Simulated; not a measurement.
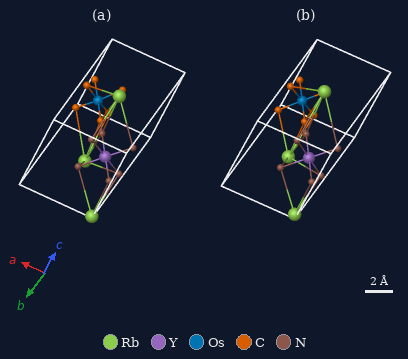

The structure of a crystal of Rb₂YOsC₆N₆ (a generated structure, set up in P1) (coarse preliminary run) before (left) and after (right) a relaxation, at one scale.

The picture is a ball-and-stick view of the cell of the calculation, reduced to other axes (origin shifted), seen from a free direction. Lengths and directions refer to the drawn axes.

All numbers below come from DFT PBE, scalar-relativistic, plane waves, PAW. Settings: plane-wave cutoff 420 eV; k-point mesh 4 × 4 × 4; occupations gaussian; smearing width 0.2 eV; no spin polarisation; cell and atoms relaxed; force threshold 0.025 eV/Å; at most 60 steps.

**Describe what moved and what it gained.**

The run was cut off at its time limit before the relaxation converged, so the last structure is only a point on the way. Over 6 geometry steps the energy falls by 154 meV per atom. The largest force component goes from 11 to 0.31 eV/Å. The pressure goes from −2.10 to −0.04 GPa. The atom that moves furthest relative to the cell is a Rb atom (0.39 Å along [2 −1 3]). Largest moves by element: Rb 0.39 Å, C 0.18 Å, N 0.16 Å, Y 0.07 Å, Os 0.04 Å. The volume changes by +0.4 %, with a 7.786 → 7.822 Å (+0.5 %), b 7.791 → 7.886 Å (+1.2 %), c 7.793 → 7.838 Å (+0.6 %), α 119.8° → 120.7°, β 118.3° → 119.1°, γ 91.0° → 90.1°. Some distances before and after: C–Rb 4.127 → 3.628 Å, N–Rb 3.989 → 3.600 Å, N–Rb 4.062 → 4.435 Å, N–Rb 3.987 → 4.343 Å. Among the angles between lasting bonds that change: Os–C–N 172.2° → 179.5°, Os–C–N 172.6° → 178.9°, Y–N–C 172.2° → 178.2°. The space group stays P1 (No. 1).

Cost: the PBE cell relaxation behind this (16 atoms in its input) was stopped at its time limit after 9.7 min of wall time on one thread of Intel Xeon Platinum 8375C (Ice Lake), with a peak memory of 1 GiB. Command: `dft run input.yaml --threads 1 --pin off --max-ram 2560MiB --backend cpu --events-out ev --progress --plain --runs-dir out`. The host was shared, and the program was a development build.
